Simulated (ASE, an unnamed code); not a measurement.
## How settings change the result for 1/2<111> screw dislocation dipole in Li (180 atoms)

One fixed geometry of 1/2<111> screw dislocation dipole in Li (180 atoms) is solved on a ladder of settings.

Program: the unnamed code. Level of theory: Kohn-Sham DFT, PBE, PAW (set soft_2), localised support functions (medium). Results are calculated unless marked as measured.

In doubt: too few empty bands were carried, so the values of those runs are not to be relied on.

## Step 1: Starting point

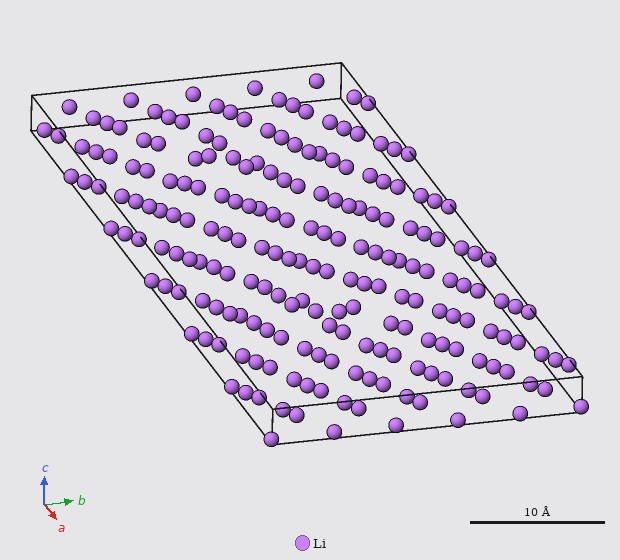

Start, viewed slightly off an axis; lithium purple. Some periodic images of atoms are drawn too.

The cell holds 180 atoms: 180 Li. Cell: a = 51.586 Å, b = 24.866 Å, c = 3.040 Å, α = 93.5°, β = 90.0°, γ = 90.0°. It derives from Li (bcc). Bcc Li (a = 3.51 Å), x, y, z along [11-2], [-110], [111], 6 x 5 x 1 period; two opposite 1/2<111> screw dislocations along z, half a cell apart on one glide plane, laid by the isotropic elastic field summed over images, cell tilted by half the Burgers vector; not relaxed, displaced by a Gaussian of 0.02 Å.

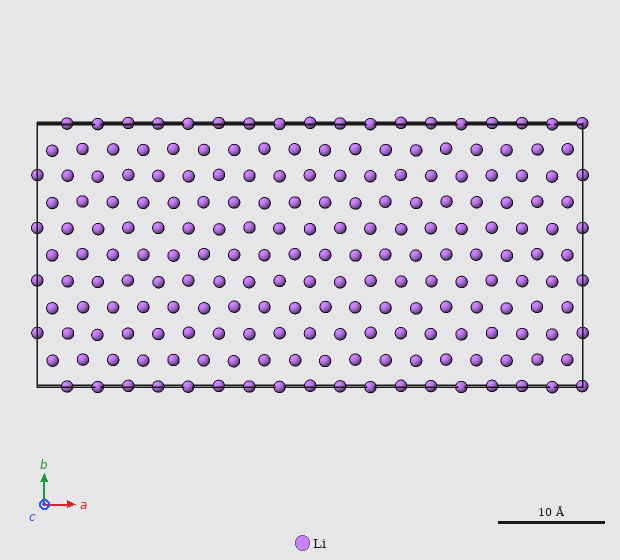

A slice 6 Å thick through the middle of the cell.

Limits known from the start: The cell is under 6 Å thick along one periodic direction, so every atom has periodic images of itself close by, which move with it. The host structure and its lattice constant were typed by rule, without a check against the phase diagram.

## Step 2: Support functions medium

This cell is solved in support functions at the level medium, which serves as the reference here; no plane-wave run stands beside it.

Input file input.yaml:

```yaml
crystal:
  lattice:
    - [51.58625, 0.0, 0.0]
    - [0.0, 24.81945, -1.51985]
    - [0.0, 0.0, 3.03975]
  atoms:
    - { symbol: Li, position: [0.9173, 0.09951, 0.16656] }
    - { symbol: Li, position: [0.97181, 0.1007, 0.49026] }
    - { symbol: Li, position: [0.83401, 0.99939, 0.16868] }
    - { symbol: Li, position: [0.88879, 0.00118, 0.48501] }
    - { symbol: Li, position: [0.94432, 0.99969, 0.83824] }
    - { symbol: Li, position: [0.91624, 0.29986, 0.16492] }
    - { symbol: Li, position: [0.97224, 0.30047, 0.49886] }
    - { symbol: Li, position: [0.83378, 0.20073, 0.18673] }
    - { symbol: Li, position: [0.88924, 0.19945, 0.50656] }
    - { symbol: Li, position: [0.94408, 0.19978, 0.84307] }
    - { symbol: Li, position: [0.74973, 0.09968, 0.19623] }
    - { symbol: Li, position: [0.80523, 0.09946, 0.51623] }
    - { symbol: Li, position: [0.86068, 0.10019, 0.85142] }
    - { symbol: Li, position: [0.66695, 0.99985, 0.18157] }
    - { symbol: Li, position: [0.72193, 0.00136, 0.51299] }
    - { symbol: Li, position: [0.77753, 0.00015, 0.85203] }
    - { symbol: Li, position: [0.91671, 0.5005, 0.15892] }
    - { symbol: Li, position: [0.97209, 0.49908, 0.48654] }
    - { symbol: Li, position: [0.83325, 0.40047, 0.17426] }
    - { symbol: Li, position: [0.88925, 0.40023, 0.50436] }
    - { symbol: Li, position: [0.94415, 0.40101, 0.83516] }
    - { symbol: Li, position: [0.74988, 0.30039, 0.22223] }
    - { symbol: Li, position: [0.80599, 0.30122, 0.53685] }
    - { symbol: Li, position: [0.86057, 0.29884, 0.8378] }
    - { symbol: Li, position: [0.66673, 0.20071, 0.29929] }
    - { symbol: Li, position: [0.72144, 0.19975, 0.58058] }
    - { symbol: Li, position: [0.77787, 0.20061, 0.86892] }
    - { symbol: Li, position: [0.58326, 0.10015, 0.28123] }
    - { symbol: Li, position: [0.63897, 0.1001, 0.58441] }
    - { symbol: Li, position: [0.69459, 0.1001, 0.90101] }
    - { symbol: Li, position: [0.50046, 0.00015, 0.20325] }
    - { symbol: Li, position: [0.55531, 0.00034, 0.53607] }
    [... 142 atom lines left out ...]
    - { symbol: Li, position: [0.19449, 0.90142, 0.80661] }
    - { symbol: Li, position: [0.00028, 0.80105, 0.14341] }
    - { symbol: Li, position: [0.0558, 0.80114, 0.48113] }
    - { symbol: Li, position: [0.1108, 0.7998, 0.78702] }
    - { symbol: Li, position: [0.02767, 0.69968, 0.80771] }
    - { symbol: Li, position: [0.02764, 0.89856, 0.82239] }
kpoints:
  mp_grid: { grid: [1, 1, 7] }
hamiltonian:
  xc: pbe
scf:
  occupations: { method: fermi_dirac, width: 0.1 }
  eigensolver: { kind: { support_functions: { accuracy: medium } } }
  max_iter: 150
output:
  forces: true
  stress: true
  write_density: true
  write_potential: true
  volumetric_format: npy
```

Started as:

```bash
$ dft run input.yaml --threads 4 --pin off --max-ram 8192MiB --backend cpu --events-out ev --progress --plain --runs-dir out
```

Numbers of over 12 decimals in the logs are rounded to 6 here.

The program printed:

```text
Warning: scf.eigensolver.kind.support_functions: disabling space-group detection — the functions' gradient is summed over unrotated k-points, so no spatial operation reduces the k-mesh or symmetrises the density; time reversal is kept, so that k and −k are solved as one point where they differ and the mesh holds both, and exact exchange and, on two spinor components, a DFT+U term hold to it where the run has them: [...]
settings of this run that can trade accuracy for cost: scf.eigensolver.kind.support_functions [...]
Engine: dft, x86_64-unknown-linux-gnu
Pseudopotentials: kind: paw
Pseudopotential: Li, paw, valence charge 3, recommended cutoff 420 eV (normal), Li.paw
[... 5 lines on functional and potentials left out ...]
Crystal: 180 atoms, lattice volume = 3891.921 Å³
Basis set: ecut = 420 eV, 75647 PW (Γ), exchange–correlation on 720×360×48 points (8 copies of the dense FFT grid, shifted against one another)
Bands: 324, of which v1, the nominal top of the filled ones, is band 270 counted from 1 (269 counted from 0)
Symmetry: 1 space group operations
k-points: 4 of 7 (time reversal used)
[... 3 lines on functional and potentials left out ...]
Initial density: superposition of atomic densities (chi_scale 0.1, normalization cell)
Initial wavefunctions: pseudopotential atomic-orbital guess
Eigensolver: Support functions (medium, 216×108×12 points, laid for a spacing of at most 0.257060 Å, radius 4.165419 Å, 1 species' potentials softened for the grid, 1 wholly corrected for its errors in the mean over positions, 1 with the egg-box correction, energy correction by stochastic trace)
Functional: x = pbe(κ = 0.804, μ = 0.219515), c = pbe(β = 0.066725)
SCF iter   1: F=—  HF=-36833.136190 eV  |F-HF|=—  |Δ(HF+E_count)|=         —  Δρ=3.76e-3  dr2=1.05e0  ethr=1.00e-1
preconditioner: auto → Kerker (q_TF=auto, 1.963 Å⁻¹)  [metal: Δε(μ)=0.011 eV  Ē_g=2.126 eV  σ=0.100 eV  W_gap=0.03  n_scr=386 (ndim 8)  ℏωp=8.0 eV  f_vac=0.000  D(μ)=72.49/eV (n_scr^D=340)]
SCF iter   2: F=—  HF=-36844.110358 eV  |F-HF|=—  |Δ(HF+E_count)|=    1.10e1  Δρ=2.03e-3  dr2=2.06e-1  ethr=1.95e-4
SCF iter   3: F=—  HF=-36844.396201 eV  |F-HF|=—  |Δ(HF+E_count)|=   2.86e-1  Δρ=7.99e-4  dr2=3.88e-2  ethr=3.82e-5  κ⁻¹=1.0e0(r=1)
SCF iter   4: F=—  HF=-36844.460297 eV  |F-HF|=—  |Δ(HF+E_count)|=   6.41e-2  Δρ=1.60e-4  dr2=1.14e-3  ethr=7.18e-6  κ⁻¹=3.8e-3(r=2)
SCF iter   5: F=—  HF=-36844.467859 eV  |F-HF|=—  |Δ(HF+E_count)|=   7.56e-3  Δρ=2.19e-5  dr2=3.59e-5  ethr=2.11e-7  κ⁻¹=1.1e-4(r=3)
SCF iter   6: F=—  HF=-36844.471384 eV  |F-HF|=—  |Δ(HF+E_count)|=   3.52e-3  Δρ=7.54e-6  dr2=2.16e-6  ethr=6.65e-9  κ⁻¹=2.0e-5(r=4)
SCF iter   7: F=—  HF=-36844.474337 eV  |F-HF|=—  |Δ(HF+E_count)|=   2.95e-3  Δρ=2.40e-6  dr2=2.80e-7  ethr=4.00e-10  κ⁻¹=1.6e-6(r=5)
SCF iter   8: F=—  HF=-36844.475836 eV  |F-HF|=—  |Δ(HF+E_count)|=   1.50e-3  Δρ=1.05e-6  dr2=2.31e-8  ethr=5.18e-11  κ⁻¹=5.9e-8(r=6)
SCF iter   9: F=-36844.476981 eV  HF=-36844.476981 eV  |F-HF|=2.35e-8  |Δ(HF+E_count)|=   1.14e-3  Δρ=7.09e-7  dr2=9.45e-9  ethr=4.28e-12
the highest band holds 1.345e-1 of 2 at k-index 0, k = (0.0000, 0.0000, 0.0000), over the threshold 1e-3 (by scf.eigensolver.empty_state_threshold) — raise scf.n_extra_bands (try 378 bands in all)
SCF 1 converged in 9 iterations: F = -36844.486692 eV  dr2 = 9.45e-9
  greatest PAW one-centre occupation: 1.000 electrons in one spin orbital (limit 2), on the Li atom at site 40 (counted from 0), in its partial waves of l = 0
SCF converged after 9 iterations
Stability not checked: this state was not tested for a lower state beside it, because the mixer in use, unlike msr1, does not test its closes by its own steps (another_mixer; see scf.mixing.algorithm and scf.lower_state_search)
Free energy (F): -36844.486692 eV
Harris-Foulkes:  -36844.486692 eV  (|F-HF|=2.35e-8)
Internal energy: -36841.961954 eV  (E = F + TS)
E sigma→0 (E₀):  -36843.224323 eV
Entropy (-TS):   -2.524738 eV (-14.026 meV/atom)
Fermi energy:    0.816587 eV
--- Per-component energies (eV) ---
  E_band       = -16582.352579
  E_kinetic    = 3778.253403
  E_local      = -24152.322144  (includes V_loc(G=0)·N_el)
  E_nonlocal   = -5988.968132
  E_softening  = -0.019200  (part of E_nonlocal)
  E_grid_corr  = -0.005258  (part of E_nonlocal)
  E_hartree    = 7182.129187
  E_xc         = -1793.919791
  E_vxc        = -2308.633320  (∫ρ·V_xc dr)
  E_paw        = -3780.704101  (= ΣΔE_a)
  E_vpaw       = -2274.955846  (= ΣTr[D̂ρ^β])
  E_aug_tail   = 0.002036  (compensation charges beyond the density's cutoff)
  E_ewald      = -12086.422701
  E_smearing   = -2.524738  (= −TS)
  E_closure    = -0.000000  (closes the sum)
  E_support_correction = -0.009711  (second-order, or where that is not computed along the SCF)
  E_support_correction_error = 9.8e-4  (of E_support_correction; not in F)
  Σ components = -36844.486692   (vs F -36844.486692, Δ=0.00e0)
--- Forces (eV/Å), atoms counted from 1 ---
  atom   1  Li    -0.04922750     0.01755491    -0.00706875
  atom   2  Li     0.04913396    -0.02809602     0.01726770
  atom   3  Li    -0.06075857     0.02691266     0.00194117
  atom   4  Li     0.02690273    -0.03849668     0.01468781
  atom   5  Li    -0.01732214     0.00993503    -0.02118979
  atom   6  Li     0.01470817     0.00658289     0.00202806
  atom   7  Li    -0.02590704     0.00030286     0.00888816
  atom   8  Li    -0.03541294    -0.01841024     0.00252405
  atom   9  Li    -0.01240106    -0.00462989    -0.00056987
  atom  10  Li     0.03929750     0.01597301    -0.00428550
  atom  11  Li     0.01768538     0.04028071     0.00179148
  atom  12  Li     0.01898253     0.01487829    -0.00573239
  atom  13  Li     0.02996207    -0.00258642    -0.01104192
  atom  14  Li    -0.02702297     0.00222102     0.00151941
[...]
atom 179  Li    -0.00968848     0.01934894    -0.00365019
  atom 180  Li     0.00780890     0.04417679     0.00377667
  max |Σ_I F_I| component: 1.20e-2 eV/Å
--- Stress (GPa, compression-positive) ---
       -0.842096      -0.006469       0.023358
       -0.006469      -0.605783       0.139928
        0.023358       0.139928      -0.986150
  P = ⅓ Tr σ = -0.8113 GPa (-8.113 kbar)
--- Band table (eV) ---
  k-point 0: bands = ["-45.8552", "-45.8463", "-45.8437", "-45.8374", [... 308 levels ...], "0.8905", "0.8934", "0.8957", "0.9359", "0.9406", "0.9432", "0.9489", "1.0435", "1.0451", "1.0458", "1.0487", "1.0795"]
[...]
guard bands above this table: 0 of the run's 324 bands, where the rule asks 46: the bands that hold charge and the lowest empty level above them stay in the table. A level can be missing at the table's top as with no guard band: raise scf.n_extra_bands
settings of this run that can trade accuracy for cost: scf.eigensolver.kind.support_functions [...]
```

It took 1.9 min on 4 threads of Intel Xeon 6975P-C (Granite Rapids), shared host; peak memory 4 GiB; 7.4 min of CPU time.

The program notes that the band table was not solved further than the SCF left it, too few empty bands were carried and it switched symmetry off.

Numbers from this run:

```yaml
free_energy: -36844.4867 eV
free_energy_per_atom: -204.6916 eV/atom
scf_cycles: 9
pressure: -0.8113 GPa
r_m_s_force_component: 0.02668 eV/Å
longest_force: 0.1516 eV/Å
fermi_energy: 0.8166 eV
levels_partly_filled_by_over_2_per_cent: 127
```

The r.m.s. force component of 0.027 eV/Å and the pressure of -0.81 GPa set the scale for the differences below.

## Step 3: Support functions high

The support functions are set to the level high, against medium in the reference.

This step: Kohn-Sham DFT, PBE, PAW (set soft_2), localised support functions (high) (unnamed code).

input.yaml, the sections that differ from step 2:

```yaml
scf:
  occupations: { method: fermi_dirac, width: 0.1 }
  eigensolver: { kind: { support_functions: { accuracy: high } } }
  max_iter: 150
output:
  forces: true
  stress: true
# crystal, kpoints, hamiltonian: as in step 2
```

The program printed:

```text
Warning: scf.eigensolver.kind.support_functions: disabling space-group detection — the functions' gradient is summed over unrotated k-points, so no spatial operation reduces the k-mesh or symmetrises the density; time reversal is kept, so that k and −k are solved as one point where they differ and the mesh holds both, and exact exchange and, on two spinor components, a DFT+U term hold to it where the run has them: [...]
settings of this run that can trade accuracy for cost: scf.eigensolver.kind.support_functions [...]
Engine: dft, x86_64-unknown-linux-gnu
Pseudopotentials: kind: paw
Pseudopotential: Li, paw, valence charge 3, recommended cutoff 420 eV (normal), Li.paw
Functional definition: PBE
  parameter kappa = 0.804
  parameter beta = 0.066725
  exchange = pbe_x(kappa = kappa, mu = beta*pi^2/3)
  correlation = pbe_c(beta = beta)
Error: memory limit exceeded: the `scf loop` phase needs 8.65 GiB against the run's memory maximum of 8.00 GiB; largest carriers: support functions 7.09 GiB, density mixer 0.54 GiB, unmodelled-tail allowance 0.36 GiB, iteration grids 0.17 GiB, support function tables 0.13 GiB; [...]
with nothing else changed it takes a maximum of at least 8.65 GiB, with nothing to spare, and 9.52 GiB leaves up to a tenth: --max-ram 9.52GiB where that set the maximum, else more of the term that did, and with no share typed, where 9.52 GiB is over 0.88 of the host's memory or its container's limit, [...]
```

It took 0.78 s on 4 threads; peak memory 0.52 GiB.

The run ended with an error.

The program's message: “Error: memory limit exceeded: the `scf loop` phase needs 8.65 GiB against the run's memory maximum of 8.00 GiB; largest carriers: support functions 7.09 GiB, density mixer 0.54 GiB, unmodelled-tail al …”

The refusal is over memory: the job needs 8.65 GiB where 8.00 GiB were allowed.

## Step 4: Support functions high

After the refusal for memory the run is tried again with basis.xc_grid typed, in the hope of saving memory. Against the reference, the exchange-correlation grid changes.

input.yaml, as its differences from that of step 3:

```diff
@@ -18 +18,3 @@
   stress: true
+basis:
+  xc_grid: 1
```

The program printed:

```text
Warning: scf.eigensolver.kind.support_functions: disabling space-group detection — the functions' gradient is summed over unrotated k-points, so no spatial operation reduces the k-mesh or symmetrises the density; time reversal is kept, so that k and −k are solved as one point where they differ and the mesh holds both, and exact exchange and, on two spinor components, a DFT+U term hold to it where the run has them: [...]
Warning: support functions under the default level of basis.xc_grid: at basis.xc_grid: 1 exchange and correlation are summed on fewer points, where forces can miss the bounds of the functions' level; take no difference of energies between a run at 1 and one at another level, and run at basis.xc_grid: [...]
settings of this run that can trade accuracy for cost: scf.eigensolver.kind.support_functions [...]
Engine: dft, x86_64-unknown-linux-gnu
Pseudopotentials: kind: paw
Pseudopotential: Li, paw, valence charge 3, recommended cutoff 420 eV (normal), Li.paw
[... 5 lines on functional and potentials left out ...]
Error: memory limit exceeded: the `scf loop` phase needs 8.74 GiB against the run's memory maximum of 8.00 GiB; largest carriers: support functions 7.09 GiB, density mixer 0.54 GiB, iteration grids 0.38 GiB, unmodelled-tail allowance 0.36 GiB, support function tables 0.13 GiB; [...]
with nothing else changed it takes a maximum of at least 8.75 GiB, with nothing to spare, and 9.62 GiB leaves up to a tenth: --max-ram 9.62GiB where that set the maximum, else more of the term that did, and with no share typed, where 9.62 GiB is over 0.88 of the host's memory or its container's limit, [...]
```

Elapsed: 0.78 s, on 4 threads; peak memory 0.52 GiB.

The run ended with an error.

The program's message: “Error: memory limit exceeded: the `scf loop` phase needs 8.74 GiB against the run's memory maximum of 8.00 GiB; largest carriers: support functions 7.09 GiB, density mixer 0.54 GiB, iteration grids 0. …”

The refusal is over memory: the job needs 8.74 GiB where 8.00 GiB were allowed.

## Step 5: R2SCAN+rVV10

The model changes to r2SCAN+rVV10: the semilocal functional is swapped along with the treatment of dispersion, so the differences belong to both.

This step: Kohn-Sham DFT, r2SCAN+rVV10, PAW (set soft_2), localised support functions (medium) (unnamed code).

input.yaml, the sections that differ from step 4:

```yaml
hamiltonian:
  xc: r2scan
  dispersion: rvv10
scf:
  occupations: { method: fermi_dirac, width: 0.1 }
  eigensolver: { kind: { support_functions: { accuracy: medium } } }
  max_iter: 150
# crystal, kpoints, output: as in step 4
# basis: removed
```

The program printed:

```text
Warning: scf.eigensolver.kind.support_functions: disabling space-group detection — the functions' gradient is summed over unrotated k-points, so no spatial operation reduces the k-mesh or symmetrises the density; time reversal is kept, so that k and −k are solved as one point where they differ and the mesh holds both, and exact exchange and, on two spinor components, a DFT+U term hold to it where the run has them: [...]
settings of this run that can trade accuracy for cost: scf.eigensolver.kind.support_functions [...]
Engine: dft, x86_64-unknown-linux-gnu
Pseudopotentials: kind: paw
Pseudopotential: Li, paw, valence charge 3, recommended cutoff 500 eV (meta_gga), Li.paw
[... 6 lines on functional and potentials left out ...]
Error: memory limit exceeded: the `scf loop` phase needs 9.29 GiB against the run's memory maximum of 8.00 GiB; largest carriers: support functions 5.41 GiB, density mixer 1.15 GiB, nonlocal-correlation fold 1.12 GiB, unmodelled-tail allowance 0.36 GiB, iteration grids 0.35 GiB; [...]
with nothing else changed it takes a maximum of at least 9.30 GiB, with nothing to spare, and 10.22 GiB leaves up to a tenth: --max-ram 10.22GiB where that set the maximum, else more of the term that did, and with no share typed, where 10.22 GiB is over 0.88 of the host's memory or its container's limit, [...]
```

Elapsed: 0.73 s, on 4 threads; peak memory 0.57 GiB.

The run ended with an error.

The program's message: “Error: memory limit exceeded: the `scf loop` phase needs 9.29 GiB against the run's memory maximum of 8.00 GiB; largest carriers: support functions 5.41 GiB, density mixer 1.15 GiB, nonlocal-correlati …”

The refusal is over memory: the job needs 9.29 GiB where 8.00 GiB were allowed.

(Continued in part 2 of 2.)

[Logs are printed without paths, hosts, clocks, repeated set-up lines and the standing remarks that a program may print on its own settings, such as how far it seeks lower states.]

[Hosts, paths, dates, database ids (printed as entryN), source tags and the programs' standing remarks are cut or masked in the printed files.]
